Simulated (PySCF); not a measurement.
# InB (charge +1, doublet): what the fields show

```xyz
2

In    0.0000    0.0000   -0.2614
B     0.0000    0.0000    2.7286
```

Core potentials replace the inner electrons of In.

All numbers below come from PBE0/def2-SVP, non-relativistic Hamiltonian with scalar-relativistic core potentials where named, at a bond length of 2.990 Å (PySCF 2.14.0).

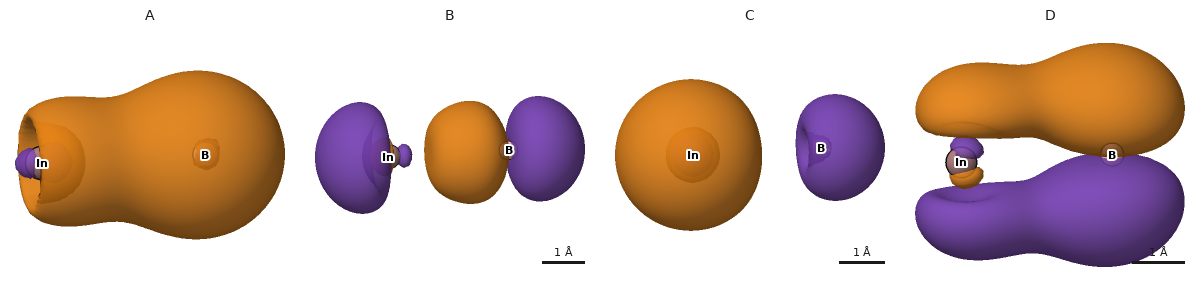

Figure 1. Four frontier α-spin orbitals, each drawn at the value that holds 80 % of its norm (orange and purple are the two phases), in no order; of a degenerate pair one member is drawn.

Question: Name the orbitals and rank them from lowest to highest energy.

Answer: Orbital A: σ, occupied in this spin, −17.02 eV; mainly on B (80 %).
Orbital C: σ, occupied in this spin, −14.76 eV; mainly on In (75 %).
Orbital B: σ, occupied in this spin, −11.08 eV; shared between the atoms (In 30 %, B 70 %).
Orbital D: π, empty in this spin, −8.12 eV; mainly on B (80 %).

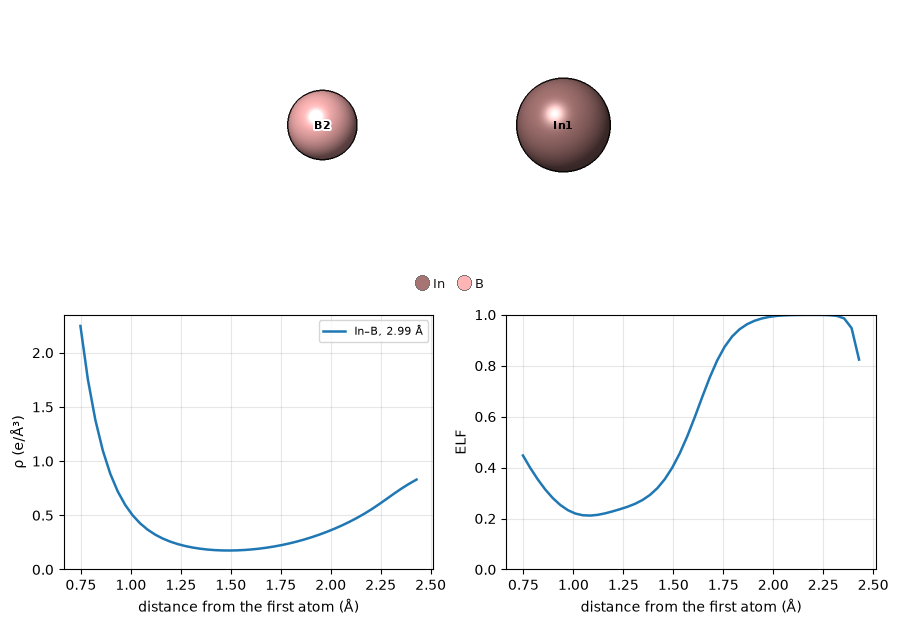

Figure 2. Electron density and electron localisation function along straight lines between neighbouring atoms. The curves leave out the atomic cores. The structure is drawn too.

Question: What can be read from the curves?

Answer: In–B (2.99 Å): ρ at the midpoint is about 0.18 e/Å³; the ELF peaks at about 1 in the valence shell of B, 0.8 Å from its nucleus, and drops to about 0.20 between the two atoms.
